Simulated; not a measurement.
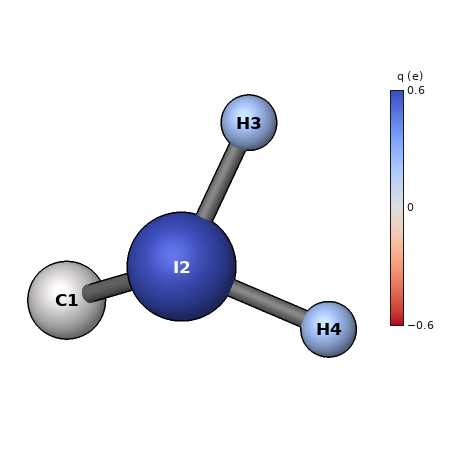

Atoms are coloured by their Mulliken charges. Charge +1, singlet. The computed structure is the end point of a PBE0-D4/def2-TZVP optimisation. No frequency run is at hand to confirm it as a minimum. Properties computed with RKS PBE0-D4/def2-TZVP, core potentials on I.

List the Mulliken charges.

```tsv
atom	value (e)
C1	−0.01
I2	0.59
H3	0.21
H4	0.21
```

Mulliken values depend strongly on the basis set and can even reverse the polarity of a bond.

Timing: the PBE0-D4/def2-TZVP run behind this (4 atoms in its input) took 14 s on 2 threads of Arm Neoverse V1. The host was shared with other jobs. The program was a development build.
